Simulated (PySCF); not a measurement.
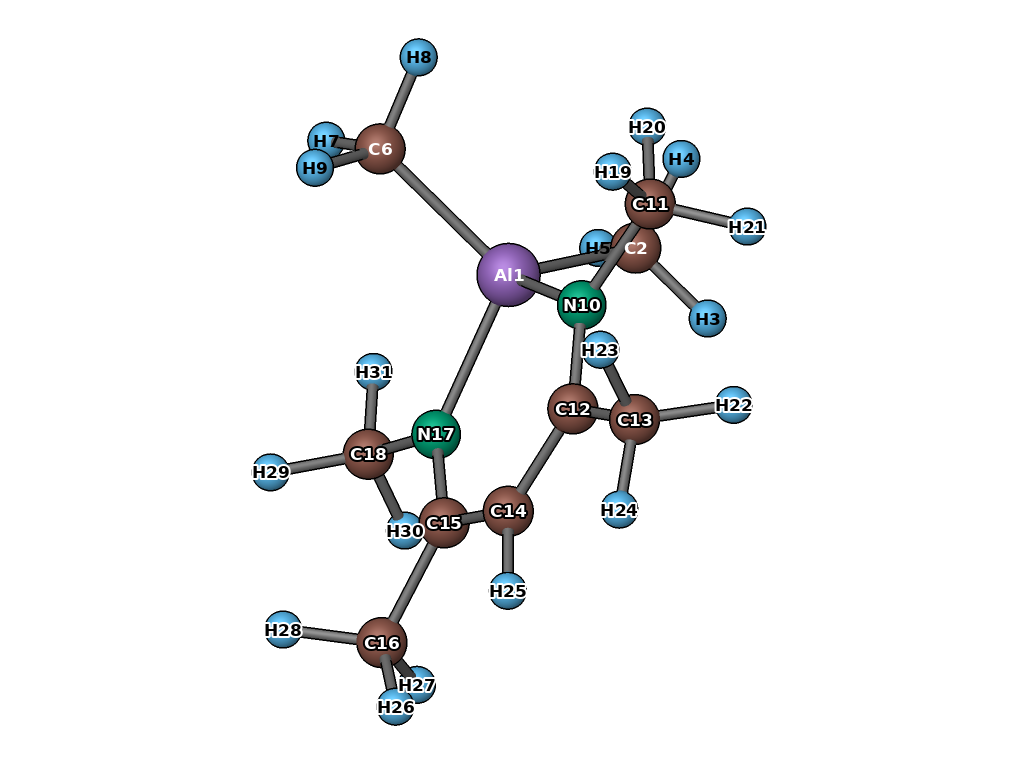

The questions are on Mulliken charges. The geometry was computed by an optimisation with PBE0-D3(BJ)/def2-SVP. No frequency run is at hand to confirm it as a minimum. Level of theory: PBE0/pcSseg-1 (pcSseg-2 on Al), gas phase (PySCF 2.14.0).

List the Mulliken charges.

```json
{"atom": "Al1", "value (e)": "1.04"}
{"atom": "C2", "value (e)": "−0.68"}
{"atom": "H3", "value (e)": "0.12"}
{"atom": "H4", "value (e)": "0.11"}
{"atom": "H5", "value (e)": "0.11"}
{"atom": "C6", "value (e)": "−0.68"}
{"atom": "H7", "value (e)": "0.11"}
{"atom": "H8", "value (e)": "0.11"}
{"atom": "H9", "value (e)": "0.12"}
{"atom": "N10", "value (e)": "−0.80"}
{"atom": "C11", "value (e)": "−0.09"}
{"atom": "C12", "value (e)": "0.19"}
{"atom": "C13", "value (e)": "−0.22"}
{"atom": "C14", "value (e)": "−0.20"}
{"atom": "C15", "value (e)": "0.19"}
{"atom": "C16", "value (e)": "−0.22"}
{"atom": "N17", "value (e)": "−0.80"}
{"atom": "C18", "value (e)": "−0.09"}
{"atom": "H19", "value (e)": "0.12"}
{"atom": "H20", "value (e)": "0.14"}
{"atom": "H21", "value (e)": "0.12"}
{"atom": "H22", "value (e)": "0.14"}
{"atom": "H23", "value (e)": "0.14"}
{"atom": "H24", "value (e)": "0.13"}
{"atom": "H25", "value (e)": "0.08"}
{"atom": "H26", "value (e)": "0.13"}
{"atom": "H27", "value (e)": "0.14"}
{"atom": "H28", "value (e)": "0.14"}
{"atom": "H29", "value (e)": "0.12"}
{"atom": "H30", "value (e)": "0.12"}
{"atom": "H31", "value (e)": "0.14"}
```

Mulliken values depend strongly on the basis set and can even reverse the polarity of a bond.

Timing: the PBE0/pcSseg-1 Al:pcSseg-2 NMR shielding run behind this (31 atoms in its input) took 55 s (wall time) on 2 threads of AMD EPYC 9R45, with a peak memory of 2.5 GiB. The host was shared with other jobs, which can slow a run.
